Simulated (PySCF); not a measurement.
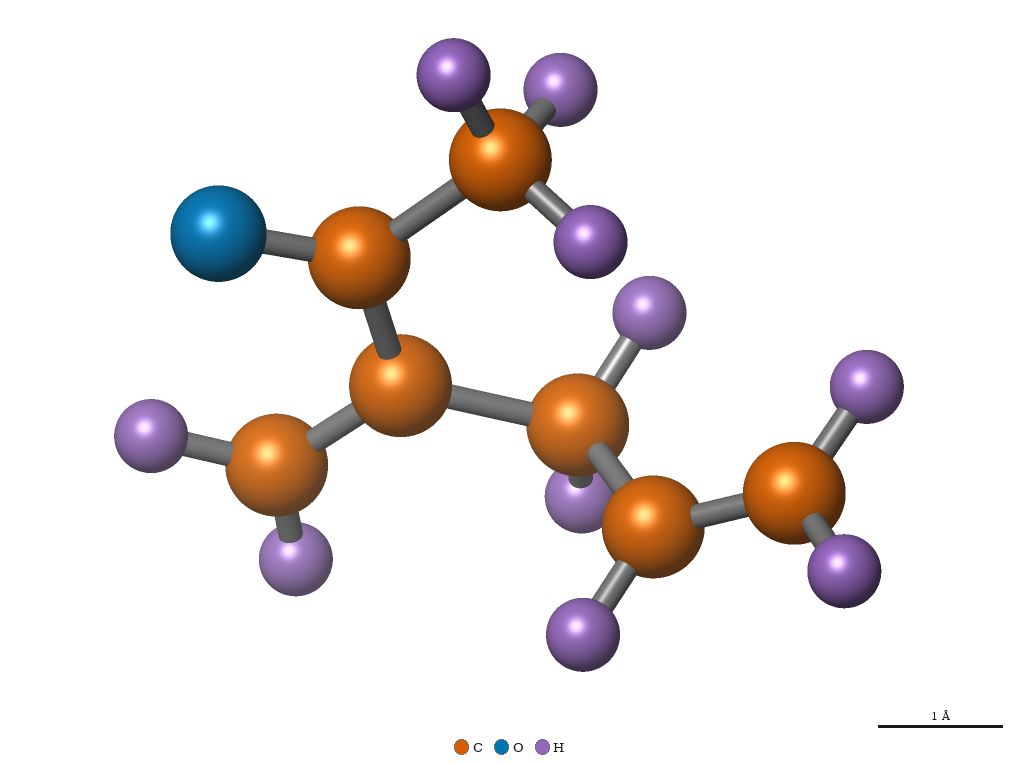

A ball-and-stick model of a molecule. Every bond is drawn as one stick, whatever its order.

The geometry was computed by an optimisation with GFN2-xTB. No frequency run is at hand to confirm it as a minimum.

Question: Give the formula.

Answer: C₇H₁₀O, 18 atoms: 7 carbon, 10 hydrogen and 1 oxygen.

Question: Give a SMILES string for it.

Answer: C=CCC(=C)C(C)=O

The parts below concern this one geometry. Atoms keep their numbers from picture to picture.

Shape

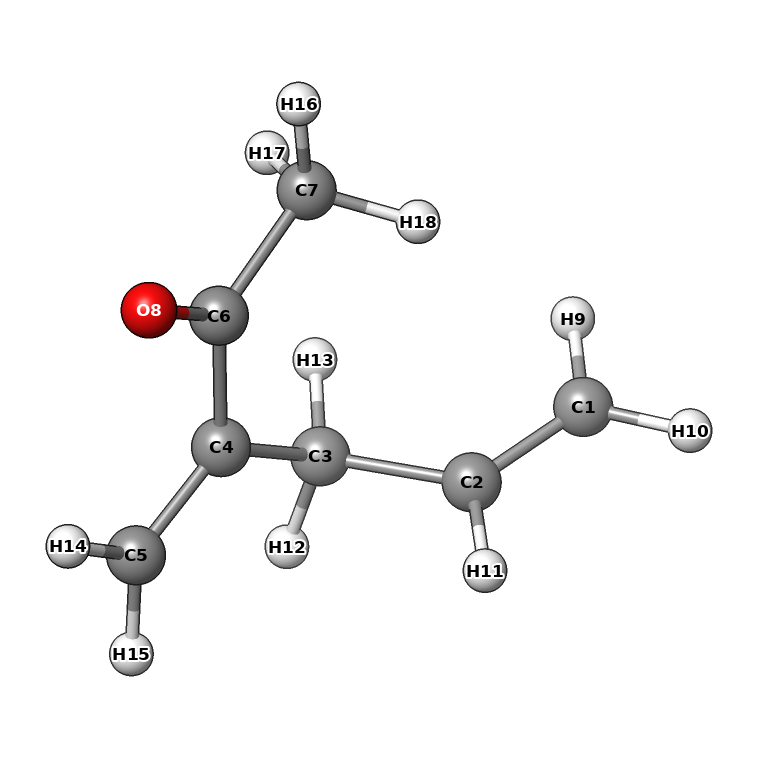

Atoms carry their numbers in the input. No frequency run is at hand to confirm it as a minimum.

What are the angles C1–C2–H11, C2–C1–H10, C2–C3–C4, C2–C3–H12, C3–C4–C5, C3–C4–C6, C4–C3–H13, C4–C5–H15, C4–C6–C7, C5–C4–C6, C6–C7–H17, C7–C6–O8?

| angle | degrees |
| --- | --- |
| C1–C2–H11 | 120.5 |
| C2–C1–H10 | 121.9 |
| C2–C3–C4 | 111.0 |
| C2–C3–H12 | 108.2 |
| C3–C4–C5 | 121.9 |
| C3–C4–C6 | 120.1 |
| C4–C3–H13 | 111.2 |
| C4–C5–H15 | 122.6 |
| C4–C6–C7 | 117.1 |
| C5–C4–C6 | 118.0 |
| C6–C7–H17 | 110.0 |
| C7–C6–O8 | 121.6 |

Dipole moment

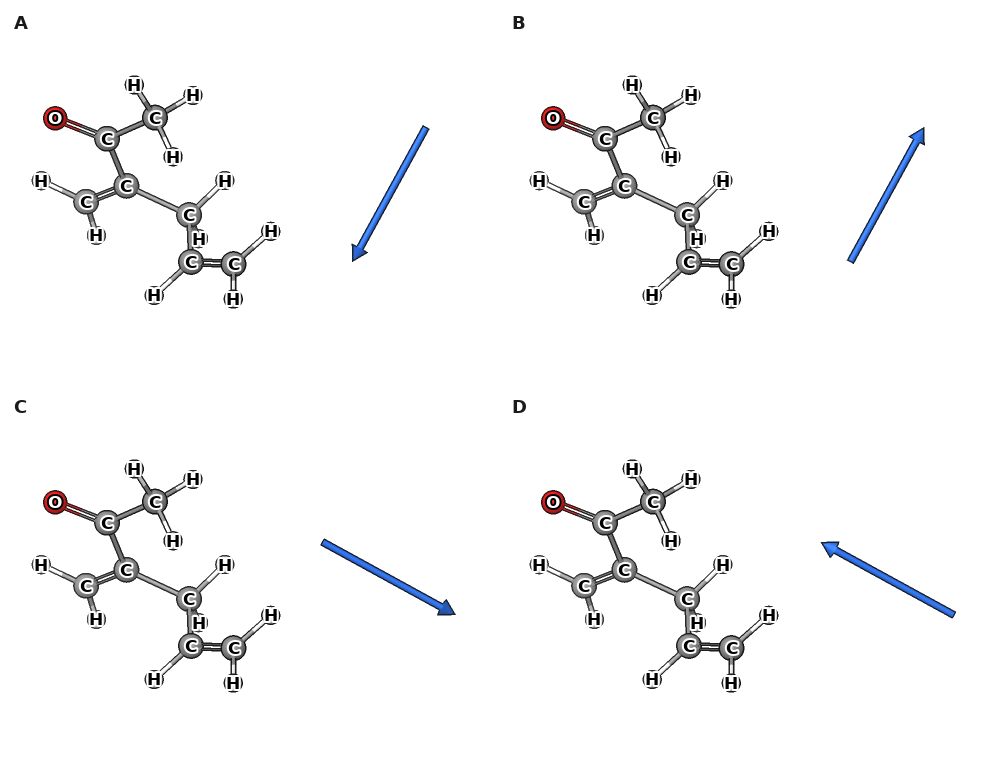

The same molecule four times, each with an arrow. No frequency run is at hand to confirm it as a minimum. Level of theory: PBE0/pcSseg-1, gas phase (PySCF 2.14.0).

Question: Which arrow points along the dipole moment, from the negative to the positive end?

Answer: C. The dipole moment is 2.98 D.

Bond orders

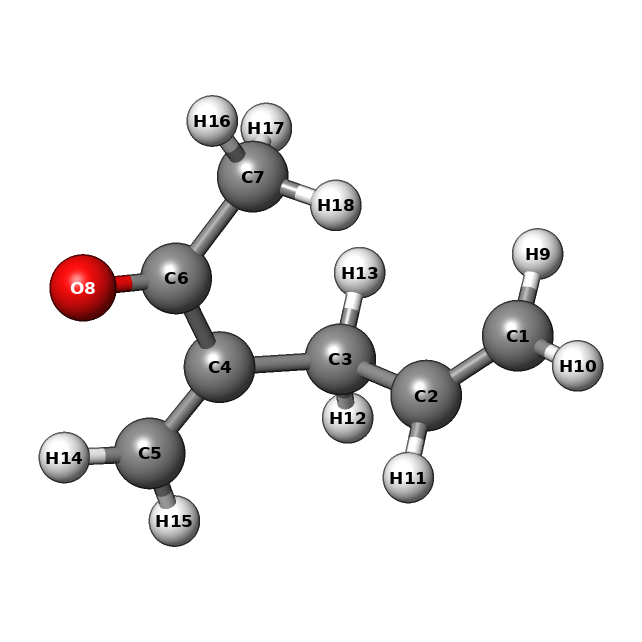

Every bond is drawn as one stick. No frequency run is at hand to confirm it as a minimum. Method: PBE0/pcSseg-1 (PySCF 2.14.0).

Question: Which bond between heavy atoms has the lowest Mayer bond order?

Answer: C4–C6, 0.92, at 1.492 Å.

List the Mayer bond orders of C1–C2, C2–C3, C3–C4, C4–C5, C4–C6, C6–C7, C6–O8 (bonds between heavy atoms, one of each equivalent set).

| bond | Mayer order | length (Å) |
| --- | --- | --- |
| C1–C2 | 1.98 | 1.320 |
| C2–C3 | 1.01 | 1.502 |
| C3–C4 | 1.03 | 1.506 |
| C4–C5 | 1.96 | 1.332 |
| C4–C6 | 0.92 | 1.492 |
| C6–C7 | 1.04 | 1.507 |
| C6–O8 | 2.01 | 1.211 |

Charges

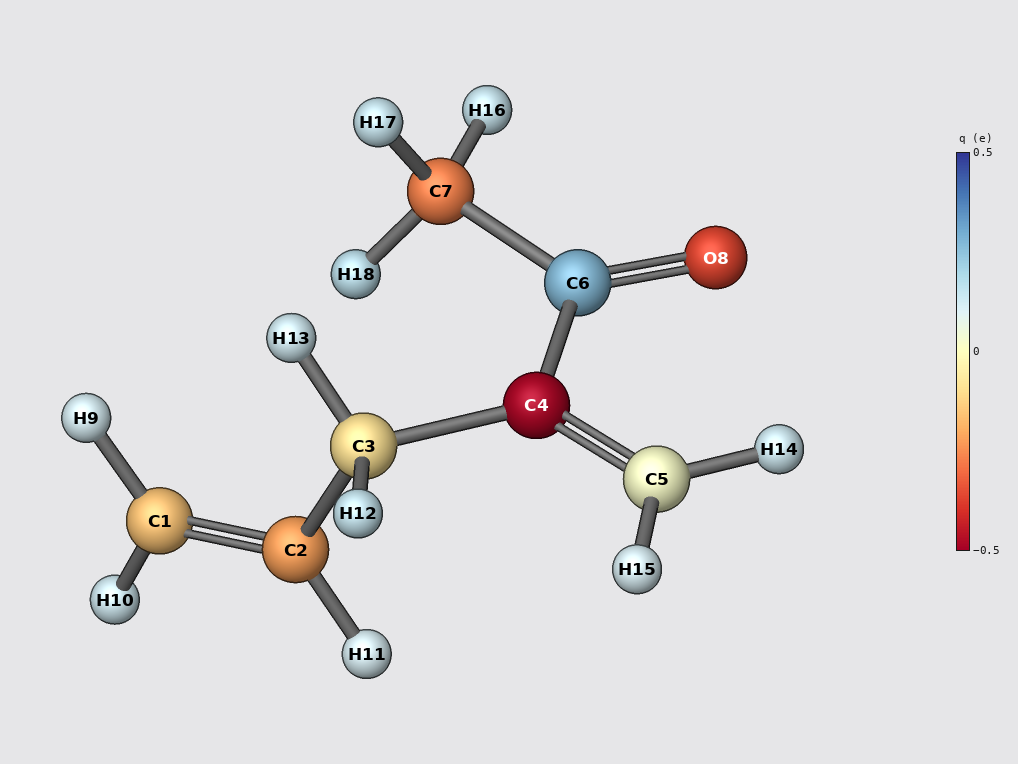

Atoms are coloured by their Mulliken charges. No frequency run is at hand to confirm it as a minimum. Level of theory: PBE0/pcSseg-1, gas phase (PySCF 2.14.0).

List the Mulliken charges.

```csv
atom,value (e)
C1,−0.15
C2,−0.22
C3,−0.09
C4,−0.48
C5,0.02
C6,0.26
C7,−0.26
O8,−0.36
H9,0.11
H10,0.12
H11,0.11
H12,0.14
H13,0.12
H14,0.13
H15,0.11
H16,0.14
H17,0.14
H18,0.16
```

NMR shielding

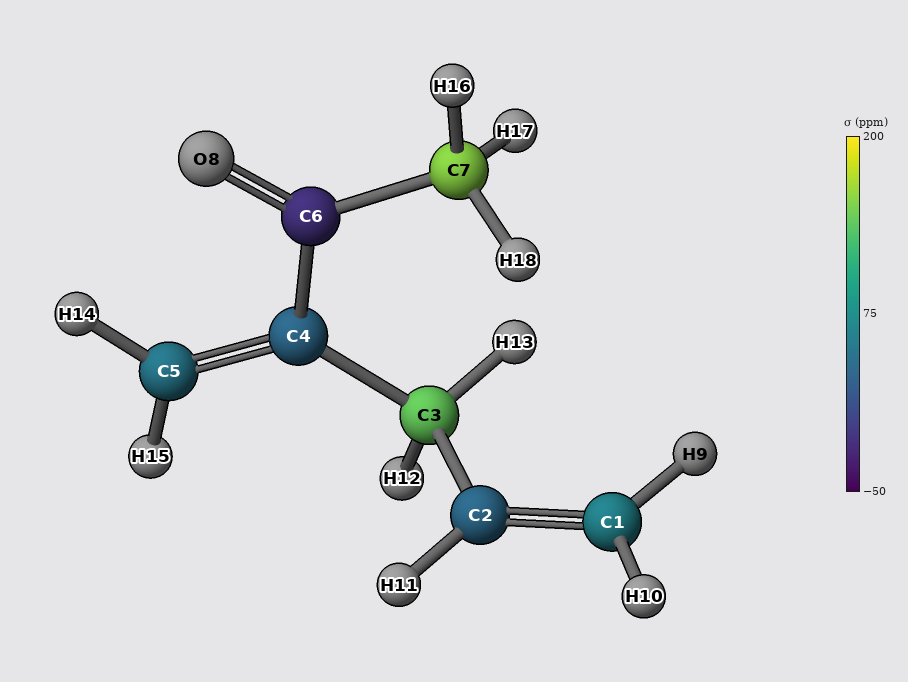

Atoms are coloured by their isotropic NMR shieldings (C only, the others grey). No frequency run is at hand to confirm it as a minimum. Method: GIAO PBE0/pcSseg-1 NMR shielding, non-relativistic, gas phase (PySCF 2.14.0).

Give the isotropic NMR shieldings of the C atoms atom by atom.

| atom | σ (ppm) |
| --- | --- |
| C1 | 62.5 |
| C2 | 37.6 |
| C3 | 142.0 |
| C4 | 36.9 |
| C5 | 52.0 |
| C6 | −13.6 |
| C7 | 156.3 |

Mulliken values depend strongly on the basis set and can even reverse the polarity of a bond.

The PBE0/pcSseg-1 NMR shielding run behind this (18 atoms in its input) took 52 s on one thread (processor not recorded).
